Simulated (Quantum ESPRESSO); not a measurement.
**Run report: PtSe, projected density-of-states run (part 1 of 3)**

System: PtSe (P-6m2, 2 atoms in the cell).
Method: Kohn-Sham DFT of a periodic cell, LDA, DFT+U, GBRV 1.5 LDA, no spin polarisation (Quantum ESPRESSO 7.5).

The structure was built on a prototype by a generator; it need not be a known phase.

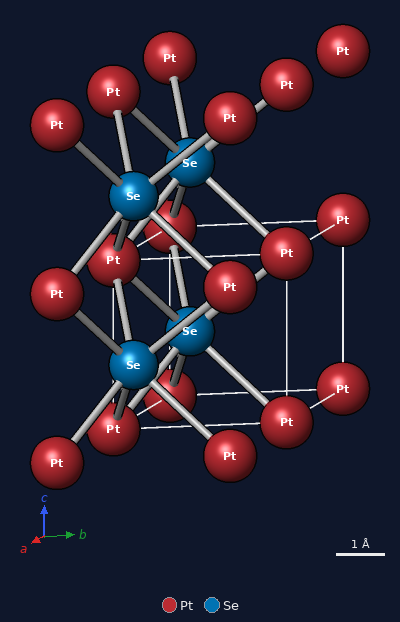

**Figure 1.** The structure (ball-and-stick view of the cell of the calculation, repeated 2 × 1 × 2, seen slightly off an axis). Near neighbours in the crystal (not all of them lie inside the picture): Pt has 6 Se at 2.80 Å; Se has 6 Pt at 2.80 Å.

## The input
```
&CONTROL
  calculation = 'scf'
  prefix = 'pwscf'
  outdir = './tmp'
  pseudo_dir = './pseudo'
  tprnfor = .true.
  disk_io = 'low'
/
&SYSTEM
  ibrav = 0
  nat = 2
  ntyp = 2
  ecutwfc = 45
  ecutrho = 360
  nbnd = 21
  occupations = 'smearing'
  smearing = 'gaussian'
  degauss = 0.00367493
  nosym = .true.
/
&ELECTRONS
  conv_thr = 8d-08
  electron_maxstep = 120
  mixing_beta = 0.3
  mixing_ndim = 12
  startingpot = 'file'
/
ATOMIC_SPECIES
Pt   195.0840 pt_lda_v1.4.uspp.F.UPF
Se    78.9710 se_lda_v1.uspp.F.UPF
CELL_PARAMETERS angstrom
   3.7018703300    0.0000000000    0.0000000000
  -1.8509351600    3.2059137500    0.0000000000
   0.0000000000    0.0000000000    3.6128420300
ATOMIC_POSITIONS crystal
Pt     0.0000000000    0.0000000000    0.0000000000
Se     0.6666666667    0.3333333333    0.5000000000
K_POINTS automatic
6 6 5 0 0 0
HUBBARD {ortho-atomic}
U Pt-5d 5.0
J0 Pt-5d 0.8
```

## File nscf.in
```
&CONTROL
  calculation = 'nscf'
  prefix = 'pwscf'
  outdir = './tmp'
  pseudo_dir = './pseudo'
  disk_io = 'low'
/
&SYSTEM
  ibrav = 0
  nat = 2
  ntyp = 2
  ecutwfc = 45
  ecutrho = 360
  nbnd = 21
  occupations = 'tetrahedra_opt'
  nosym = .true.
/
&ELECTRONS
  conv_thr = 1d-08
  electron_maxstep = 120
  mixing_beta = 0.3
  mixing_ndim = 12
  startingpot = 'file'
/
ATOMIC_SPECIES
Pt   195.0840 pt_lda_v1.4.uspp.F.UPF
Se    78.9710 se_lda_v1.uspp.F.UPF
CELL_PARAMETERS angstrom
   3.7018703300    0.0000000000    0.0000000000
  -1.8509351600    3.2059137500    0.0000000000
   0.0000000000    0.0000000000    3.6128420300
ATOMIC_POSITIONS crystal
Pt     0.0000000000    0.0000000000    0.0000000000
Se     0.6666666667    0.3333333333    0.5000000000
K_POINTS automatic
9 9 8 0 0 0
HUBBARD {ortho-atomic}
U Pt-5d 5.0
J0 Pt-5d 0.8
```

## File projwfc.in
```
&PROJWFC
  prefix = 'pwscf'
  outdir = './tmp'
  filpdos = 'p'
  Emin = -5
  Emax = 20
  DeltaE = 0.05
/
```

## File start.in
```
&CONTROL
  calculation = 'scf'
  prefix = 'pwscf'
  outdir = './tmp'
  pseudo_dir = './pseudo'
  disk_io = 'nowf'
/
&SYSTEM
  ibrav = 0
  nat = 2
  ntyp = 2
  ecutwfc = 45
  ecutrho = 360
  nbnd = 21
  occupations = 'smearing'
  smearing = 'gaussian'
  degauss = 0.00367493
  nosym = .true.
/
&ELECTRONS
  conv_thr = 8d-08
  electron_maxstep = 1
  mixing_beta = 0.3
  mixing_ndim = 12
  scf_must_converge = .false.
/
ATOMIC_SPECIES
Pt   195.0840 pt_lda_v1.4.uspp.F.UPF
Se    78.9710 se_lda_v1.uspp.F.UPF
CELL_PARAMETERS angstrom
   3.7018703300    0.0000000000    0.0000000000
  -1.8509351600    3.2059137500    0.0000000000
   0.0000000000    0.0000000000    3.6128420300
ATOMIC_POSITIONS crystal
Pt     0.0000000000    0.0000000000    0.0000000000
Se     0.6666666667    0.3333333333    0.5000000000
K_POINTS automatic
6 6 5 0 0 0
HUBBARD {ortho-atomic}
U Pt-5d 5.0
J0 Pt-5d 0.8
```

Run as:
```bash
OMP_NUM_THREADS=1 pw.x -in start.in > start.out
cp occup.txt tmp/pwscf.save/occup.txt
OMP_NUM_THREADS=1 pw.x -in pw.in > pw.out
OMP_NUM_THREADS=1 pw.x -in nscf.in > nscf.out
OMP_NUM_THREADS=1 projwfc.x -in projwfc.in > projwfc.out
```

## Log
```
This program is part of the open-source Quantum ESPRESSO suite
     for quantum simulation of materials; please cite
         "P. Giannozzi et al., J. Phys.:Condens. Matter 21 395502 (2009);
         "P. Giannozzi et al., J. Phys.:Condens. Matter 29 465901 (2017);
         "P. Giannozzi et al., J. Chem. Phys. 152 154105 (2020);
          URL
     in publications or presentations arising from this work. More details at

     G-vector sticks info
     --------------------
     sticks:   dense  smooth     PW     G-vecs:    dense   smooth      PW
     Sum        1213     595    199                33401    11735    2183

     Using Slab Decomposition

     bravais-lattice index     =            0
     lattice parameter (alat)  =       6.9955  a.u.
     unit-cell volume          =     289.3468 (a.u.)^3
     number of atoms/cell      =            2
     number of atomic types    =            2
     number of electrons       =        22.00
     number of Kohn-Sham states=           21
     kinetic-energy cutoff     =      45.0000  Ry
     charge density cutoff     =     360.0000  Ry
     scf convergence threshold =      8.0E-08
     mixing beta               =       0.3000
     number of iterations used =           12  plain     mixing
     Exchange-correlation= SLA  PZ   NOGX NOGC
                           (   1   1   0   0   0   0   0)
     Hubbard projectors: ortho-atomic
     Hubbard parameters of DFT+U (Dudarev formulation) in eV:
     U(Pt-5d) =  5.0000
     J0(Pt-5d) =  0.8000

     Internal variables: lda_plus_u =T, lda_plus_u_kind = 0

     Internal variables: orbital_resolved =F, hub_pot_fix =F, apply_U = F

     celldm(1)=   6.995521  celldm(2)=   0.000000  celldm(3)=   0.000000
     celldm(4)=   0.000000  celldm(5)=   0.000000  celldm(6)=   0.000000

     crystal axes: (cart. coord. in units of alat)
               a(1) = (   1.000000   0.000000   0.000000 )
               a(2) = (  -0.500000   0.866025   0.000000 )
               a(3) = (   0.000000   0.000000   0.975950 )

     reciprocal axes: (cart. coord. in units 2 pi/alat)
               b(1) = (  1.000000  0.577350 -0.000000 )
               b(2) = (  0.000000  1.154701  0.000000 )
               b(3) = (  0.000000 -0.000000  1.024642 )

     PseudoPot. # 1 for Pt read from file:
     pt_lda_v1.4.uspp.F.UPF
     Pseudo is Ultrasoft + core correction, Zval = 16.0
     Generated by new atomic code, or converted to UPF format
     Using radial grid of  985 points,  6 beta functions with:
                l(1) =   0
                l(2) =   0
                l(3) =   1
                l(4) =   1
                l(5) =   2
                l(6) =   2
     Q(r) pseudized with  8 coefficients,  rinner =    1.300   1.300   1.300
                                                       1.300   1.300

     PseudoPot. # 2 for Se read from file:
     se_lda_v1.uspp.F.UPF
     Pseudo is Ultrasoft + core correction, Zval =  6.0
     Generated by new atomic code, or converted to UPF format
     Using radial grid of  877 points,  6 beta functions with:
                l(1) =   0
                l(2) =   0
                l(3) =   1
                l(4) =   1
                l(5) =   2
                l(6) =   2
     Q(r) pseudized with  8 coefficients,  rinner =    1.300   1.300   1.300
                                                       1.300   1.300

     atomic species   valence    mass     pseudopotential
     Pt               16.00   195.08400     Pt( 1.00)
     Se                6.00    78.97100     Se( 1.00)

     No symmetry found

   Cartesian axes

     site n.     atom                  positions (alat units)
         1        Pt     tau(   1) = (   0.0000000   0.0000000   0.0000000  )
         2        Se     tau(   2) = (   0.5000000   0.2886751   0.4879752  )

     number of k points=    92  Gaussian smearing, width (Ry)=  0.0037
                       cart. coord. in units 2pi/alat
        k(    1) = (   0.0000000   0.0000000   0.0000000), wk =   0.0111111
        k(    2) = (   0.0000000   0.0000000   0.2049284), wk =   0.0222222
        k(    3) = (   0.0000000   0.0000000   0.4098569), wk =   0.0222222
        k(    4) = (   0.0000000   0.1924501   0.0000000), wk =   0.0222222
        k(    5) = (   0.0000000   0.1924501   0.2049284), wk =   0.0222222
        k(    6) = (   0.0000000   0.1924501   0.4098569), wk =   0.0222222
        k(    7) = (   0.0000000   0.1924501  -0.4098569), wk =   0.0222222
        k(    8) = (   0.0000000   0.1924501  -0.2049284), wk =   0.0222222
        k(    9) = (   0.0000000   0.3849002   0.0000000), wk =   0.0222222
        k(   10) = (   0.0000000   0.3849002   0.2049284), wk =   0.0222222
        k(   11) = (   0.0000000   0.3849002   0.4098569), wk =   0.0222222
        k(   12) = (   0.0000000   0.3849002  -0.4098569), wk =   0.0222222
        k(   13) = (   0.0000000   0.3849002  -0.2049284), wk =   0.0222222
        k(   14) = (   0.0000000  -0.5773503   0.0000000), wk =   0.0111111
        k(   15) = (   0.0000000  -0.5773503   0.2049284), wk =   0.0222222
        k(   16) = (   0.0000000  -0.5773503   0.4098569), wk =   0.0222222
        k(   17) = (   0.1666667   0.0962250   0.0000000), wk =   0.0222222
        k(   18) = (   0.1666667   0.0962250   0.2049284), wk =   0.0222222
        k(   19) = (   0.1666667   0.0962250   0.4098569), wk =   0.0222222
        k(   20) = (   0.1666667   0.0962250  -0.4098569), wk =   0.0222222
        k(   21) = (   0.1666667   0.0962250  -0.2049284), wk =   0.0222222
        k(   22) = (   0.1666667   0.2886751   0.0000000), wk =   0.0222222
        k(   23) = (   0.1666667   0.2886751   0.2049284), wk =   0.0222222
        k(   24) = (   0.1666667   0.2886751   0.4098569), wk =   0.0222222
        k(   25) = (   0.1666667   0.2886751  -0.4098569), wk =   0.0222222
        k(   26) = (   0.1666667   0.2886751  -0.2049284), wk =   0.0222222
        k(   27) = (   0.1666667   0.4811252   0.0000000), wk =   0.0222222
        k(   28) = (   0.1666667   0.4811252   0.2049284), wk =   0.0222222
        k(   29) = (   0.1666667   0.4811252   0.4098569), wk =   0.0222222
        k(   30) = (   0.1666667   0.4811252  -0.4098569), wk =   0.0222222
        k(   31) = (   0.1666667   0.4811252  -0.2049284), wk =   0.0222222
        k(   32) = (   0.1666667  -0.4811252   0.0000000), wk =   0.0222222
        k(   33) = (   0.1666667  -0.4811252   0.2049284), wk =   0.0222222
        k(   34) = (   0.1666667  -0.4811252   0.4098569), wk =   0.0222222
        k(   35) = (   0.1666667  -0.4811252  -0.4098569), wk =   0.0222222
        k(   36) = (   0.1666667  -0.4811252  -0.2049284), wk =   0.0222222
        k(   37) = (   0.1666667  -0.2886751   0.0000000), wk =   0.0222222
        k(   38) = (   0.1666667  -0.2886751   0.2049284), wk =   0.0222222
        k(   39) = (   0.1666667  -0.2886751   0.4098569), wk =   0.0222222
        k(   40) = (   0.1666667  -0.2886751  -0.4098569), wk =   0.0222222
        k(   41) = (   0.1666667  -0.2886751  -0.2049284), wk =   0.0222222
        k(   42) = (   0.1666667  -0.0962250   0.0000000), wk =   0.0222222
        k(   43) = (   0.1666667  -0.0962250   0.2049284), wk =   0.0222222
        k(   44) = (   0.1666667  -0.0962250   0.4098569), wk =   0.0222222
        k(   45) = (   0.1666667  -0.0962250  -0.4098569), wk =   0.0222222
        k(   46) = (   0.1666667  -0.0962250  -0.2049284), wk =   0.0222222
        k(   47) = (   0.3333333   0.1924501   0.0000000), wk =   0.0222222
        k(   48) = (   0.3333333   0.1924501   0.2049284), wk =   0.0222222
        k(   49) = (   0.3333333   0.1924501   0.4098569), wk =   0.0222222
        k(   50) = (   0.3333333   0.1924501  -0.4098569), wk =   0.0222222
        k(   51) = (   0.3333333   0.1924501  -0.2049284), wk =   0.0222222
        k(   52) = (   0.3333333   0.3849002   0.0000000), wk =   0.0222222
        k(   53) = (   0.3333333   0.3849002   0.2049284), wk =   0.0222222
        k(   54) = (   0.3333333   0.3849002   0.4098569), wk =   0.0222222
        k(   55) = (   0.3333333   0.3849002  -0.4098569), wk =   0.0222222
        k(   56) = (   0.3333333   0.3849002  -0.2049284), wk =   0.0222222
        k(   57) = (   0.3333333   0.5773503   0.0000000), wk =   0.0222222
        k(   58) = (   0.3333333   0.5773503   0.2049284), wk =   0.0222222
        k(   59) = (   0.3333333   0.5773503   0.4098569), wk =   0.0222222
        k(   60) = (   0.3333333   0.5773503  -0.4098569), wk =   0.0222222
        k(   61) = (   0.3333333   0.5773503  -0.2049284), wk =   0.0222222
        k(   62) = (   0.3333333  -0.3849002   0.0000000), wk =   0.0222222
        k(   63) = (   0.3333333  -0.3849002   0.2049284), wk =   0.0222222
        k(   64) = (   0.3333333  -0.3849002   0.4098569), wk =   0.0222222
        k(   65) = (   0.3333333  -0.3849002  -0.4098569), wk =   0.0222222
        k(   66) = (   0.3333333  -0.3849002  -0.2049284), wk =   0.0222222
        k(   67) = (   0.3333333  -0.1924501   0.0000000), wk =   0.0222222
        k(   68) = (   0.3333333  -0.1924501   0.2049284), wk =   0.0222222
        k(   69) = (   0.3333333  -0.1924501   0.4098569), wk =   0.0222222
        k(   70) = (   0.3333333  -0.1924501  -0.4098569), wk =   0.0222222
        k(   71) = (   0.3333333  -0.1924501  -0.2049284), wk =   0.0222222
        k(   72) = (   0.3333333  -0.0000000   0.0000000), wk =   0.0222222
        k(   73) = (   0.3333333  -0.0000000   0.2049284), wk =   0.0222222
        k(   74) = (   0.3333333  -0.0000000   0.4098569), wk =   0.0222222
        k(   75) = (   0.3333333  -0.0000000  -0.4098569), wk =   0.0222222
        k(   76) = (   0.3333333  -0.0000000  -0.2049284), wk =   0.0222222
        k(   77) = (  -0.5000000  -0.2886751   0.0000000), wk =   0.0111111
        k(   78) = (  -0.5000000  -0.2886751   0.2049284), wk =   0.0222222
        k(   79) = (  -0.5000000  -0.2886751   0.4098569), wk =   0.0222222
        k(   80) = (  -0.5000000  -0.0962250   0.0000000), wk =   0.0222222
        k(   81) = (  -0.5000000  -0.0962250   0.2049284), wk =   0.0222222
        k(   82) = (  -0.5000000  -0.0962250   0.4098569), wk =   0.0222222
        k(   83) = (  -0.5000000  -0.0962250  -0.4098569), wk =   0.0222222
        k(   84) = (  -0.5000000  -0.0962250  -0.2049284), wk =   0.0222222
        k(   85) = (  -0.5000000   0.0962250   0.0000000), wk =   0.0222222
        k(   86) = (  -0.5000000   0.0962250   0.2049284), wk =   0.0222222
        k(   87) = (  -0.5000000   0.0962250   0.4098569), wk =   0.0222222
        k(   88) = (  -0.5000000   0.0962250  -0.4098569), wk =   0.0222222
        k(   89) = (  -0.5000000   0.0962250  -0.2049284), wk =   0.0222222
        k(   90) = (  -0.5000000  -0.8660254   0.0000000), wk =   0.0111111
        k(   91) = (  -0.5000000  -0.8660254   0.2049284), wk =   0.0222222
        k(   92) = (  -0.5000000  -0.8660254   0.4098569), wk =   0.0222222

     Dense  grid:    33401 G-vectors     FFT dimensions: (  45,  45,  45)

     Smooth grid:    11735 G-vectors     FFT dimensions: (  30,  30,  30)

     The initial density is read from file :
     ./tmp/pwscf.save/charge-density

     negative rho (up, down):  1.591E-01 0.000E+00

     STARTING HUBBARD OCCUPATIONS:

     =================== HUBBARD OCCUPATIONS ===================
     ------------------------ ATOM    1 ------------------------
     Tr[ns(  1)] =   8.00000
     eigenvalues:
       0.000  1.000  1.000  1.000  1.000
     eigenvectors (columns):
      -0.453 -0.689  0.187 -0.522  0.114
      -0.019 -0.247  0.270  0.595  0.715
       0.073 -0.335  0.520  0.420 -0.660
       0.714 -0.558 -0.421 -0.031  0.010
       0.529  0.202  0.666 -0.442  0.199
     occupation matrix ns (before diag.):
       0.795 -0.008  0.033  0.323  0.239
      -0.008  1.000  0.001  0.013  0.010
       0.033  0.001  0.995 -0.052 -0.039
       0.323  0.013 -0.052  0.490 -0.378
       0.239  0.010 -0.039 -0.378  0.720

     Number of occupied Hubbard levels =    8.0000

     Atomic wfc used for Hubbard projectors are orthogonalized

     Starting wfcs are   16 randomized atomic wfcs +    5 random wfcs

     Self-consistent Calculation

     iteration #  1     ecut=    45.00 Ry     beta= 0.30
     Davidson diagonalization with overlap
     c_bands:  2 eigenvalues not converged
     c_bands:  1 eigenvalues not converged
     c_bands:  1 eigenvalues not converged
     c_bands:  1 eigenvalues not converged
     c_bands:  1 eigenvalues not converged
     c_bands:  1 eigenvalues not converged
     c_bands:  1 eigenvalues not converged
     c_bands:  1 eigenvalues not converged
     c_bands:  2 eigenvalues not converged
     c_bands:  1 eigenvalues not converged
     c_bands:  1 eigenvalues not converged
     ethr =  1.00E-05,  avg # of iterations = 18.2

     =================== HUBBARD OCCUPATIONS ===================
     ------------------------ ATOM    1 ------------------------
     Tr[ns(  1)] =   9.80523
     eigenvalues:
       0.978  0.979  0.979  0.983  0.984
     eigenvectors (columns):
       0.313 -0.003  0.082 -0.001  0.946
       0.071 -0.959 -0.276  0.000 -0.003
      -0.276 -0.285  0.918 -0.000  0.011
      -0.728  0.009 -0.219 -0.596  0.260
      -0.539  0.007 -0.162  0.803  0.193
     occupation matrix ns (before diag.):
       0.983 -0.000  0.000  0.002  0.001
      -0.000  0.979  0.000  0.000  0.000
       0.000  0.000  0.979 -0.000 -0.000
       0.002  0.000 -0.000  0.980 -0.002
       0.001  0.000 -0.000 -0.002  0.981

     Number of occupied Hubbard levels =    9.8052

     negative rho (up, down):  1.671E-01 0.000E+00

     total energy              =    -252.58533138 Ry
     estimated scf accuracy    <       5.96383955 Ry

     iteration #  2     ecut=    45.00 Ry     beta= 0.30
     Davidson diagonalization with overlap
     ethr =  1.00E-02,  avg # of iterations =  3.0

     negative rho (up, down):  1.690E-01 0.000E+00

     total energy              =    -253.48425395 Ry
     estimated scf accuracy    <       0.12408306 Ry

     iteration #  3     ecut=    45.00 Ry     beta= 0.30
     Davidson diagonalization with overlap
     ethr =  5.64E-04,  avg # of iterations =  5.3

     negative rho (up, down):  1.712E-01 0.000E+00

     total energy              =    -253.52491653 Ry
     estimated scf accuracy    <       0.07780730 Ry

     iteration #  4     ecut=    45.00 Ry     beta= 0.30
     Davidson diagonalization with overlap
     ethr =  3.54E-04,  avg # of iterations =  1.1

     negative rho (up, down):  1.718E-01 0.000E+00

     total energy              =    -253.54845310 Ry
     estimated scf accuracy    <       0.03063641 Ry

     iteration #  5     ecut=    45.00 Ry     beta= 0.30
     Davidson diagonalization with overlap
     ethr =  1.39E-04,  avg # of iterations =  1.3

     negative rho (up, down):  1.723E-01 0.000E+00

     total energy              =    -253.55030257 Ry
     estimated scf accuracy    <       0.01269050 Ry

     iteration #  6     ecut=    45.00 Ry     beta= 0.30
     Davidson diagonalization with overlap
     ethr =  5.77E-05,  avg # of iterations =  1.9

     negative rho (up, down):  1.723E-01 0.000E+00

     total energy              =    -253.55326040 Ry
     estimated scf accuracy    <       0.00130777 Ry

     iteration #  7     ecut=    45.00 Ry     beta= 0.30
     Davidson diagonalization with overlap
     ethr =  5.94E-06,  avg # of iterations =  3.1

     negative rho (up, down):  1.723E-01 0.000E+00

     total energy              =    -253.55318802 Ry
     estimated scf accuracy    <       0.00038810 Ry

     iteration #  8     ecut=    45.00 Ry     beta= 0.30
     Davidson diagonalization with overlap
     ethr =  1.76E-06,  avg # of iterations =  3.2

     negative rho (up, down):  1.723E-01 0.000E+00

     total energy              =    -253.55324865 Ry
     estimated scf accuracy    <       0.00000518 Ry

     iteration #  9     ecut=    45.00 Ry     beta= 0.30
     Davidson diagonalization with overlap
     ethr =  2.36E-08,  avg # of iterations =  4.1

     negative rho (up, down):  1.723E-01 0.000E+00

     total energy              =    -253.55325082 Ry
     estimated scf accuracy    <       0.00000347 Ry

     iteration # 10     ecut=    45.00 Ry     beta= 0.30
     Davidson diagonalization with overlap
     ethr =  1.58E-08,  avg # of iterations =  1.7

     negative rho (up, down):  1.722E-01 0.000E+00

     total energy              =    -253.55325152 Ry
     estimated scf accuracy    <       0.00000013 Ry
```

The Quantum ESPRESSO run behind this (2 atoms in its input) took 3.3 min of wall time on one thread of AMD EPYC 7B13 (Zen 3). The host was shared with other jobs, which can slow a run.
